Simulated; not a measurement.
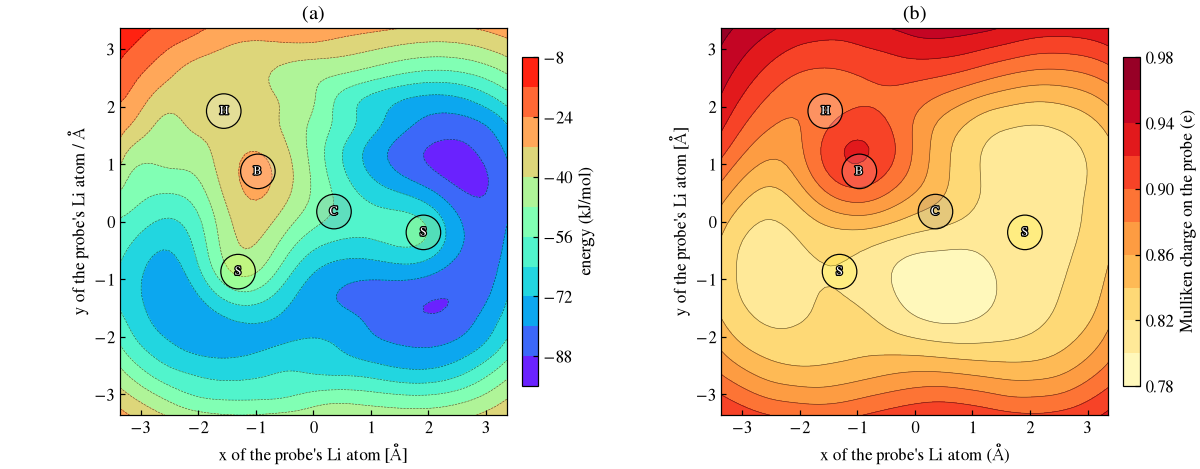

CHBS₂ (SMILES S=C1BS1) with the probe Li+. The probe is moved over a plane parallel to the molecule's main plane, 2.10 Å above it. The first coordinate is: x of the probe's Li atom; the second: y of the probe's Li atom. Nothing is relaxed (molecule and probe rigid). Grid: 17 × 17 points. Points are written as (first, second). Energies are in kJ/mol, from molecule and probe far apart, each relaxed in its own basis (no counterpoise correction). The calculation used an electronic-structure code, RKS PBE-D4/def2-SVP.

Panel (a) is the energy; panel (b) is the computed Mulliken charge on the probe, in e.

The picture shows filled contours, labelled circles for the molecule's atoms, projected on the plane. Between grid points the surface is interpolated.

**How does the Mulliken charge on the probe vary over the map, and what is it at the lowest grid point?**

Leaving out the highest fifth of the energies, it runs from 0.78 e at (0.42 Å, −1.26 Å) [nearest 1 C at 2.55 Å] to 0.92 e at (0.84 Å, 2.94 Å) [nearest 1 H at 3.35 Å]. At the lowest grid point, (2.52 Å, 0.84 Å) [nearest 1 S at 2.41 Å], it is 0.81 e.

| y of the probe's Li atom ↓, x of the probe's Li atom → | −3.36 | −2.52 | −1.68 | −0.84 | 0.00 | 0.84 | 1.68 | 2.52 | 3.36 |
| --- | --- | --- | --- | --- | --- | --- | --- | --- | --- |
| 3.36 | 0.97 | 0.94 | 0.93 | 0.93 | 0.95 | 0.95 | 0.94 | 0.93 | 0.94 |
| 2.52 | 0.95 | 0.91 | 0.90 | 0.90 | 0.90 | 0.89 | 0.88 | 0.87 | 0.89 |
| 1.68 | 0.92 | 0.88 | 0.89 | 0.91 | 0.88 | 0.84 | 0.82 | 0.82 | 0.85 |
| 0.84 | 0.89 | 0.85 | 0.89 | 0.91 | 0.87 | 0.83 | 0.81 | 0.81 | 0.83 |
| 0.00 | 0.85 | 0.82 | 0.84 | 0.85 | 0.83 | 0.82 | 0.81 | 0.81 | 0.83 |
| −0.84 | 0.83 | 0.81 | 0.82 | 0.81 | 0.79 | 0.79 | 0.81 | 0.82 | 0.84 |
| −1.68 | 0.84 | 0.82 | 0.82 | 0.82 | 0.80 | 0.80 | 0.81 | 0.82 | 0.85 |
| −2.52 | 0.87 | 0.85 | 0.84 | 0.85 | 0.85 | 0.85 | 0.84 | 0.85 | 0.88 |
| −3.36 | 0.92 | 0.90 | 0.89 | 0.90 | 0.91 | 0.91 | 0.90 | 0.91 | 0.92 |

The table holds every second grid line.

The run behind this (6 atoms in its input) took 14 min of wall time on one thread of Arm Neoverse V1. The command was `dft run input.yaml --threads 1 --pin off --max-ram 2560MiB --backend cpu --events-out ev --progress --plain --runs-dir out`. The host was shared with other jobs. The program was a development build.
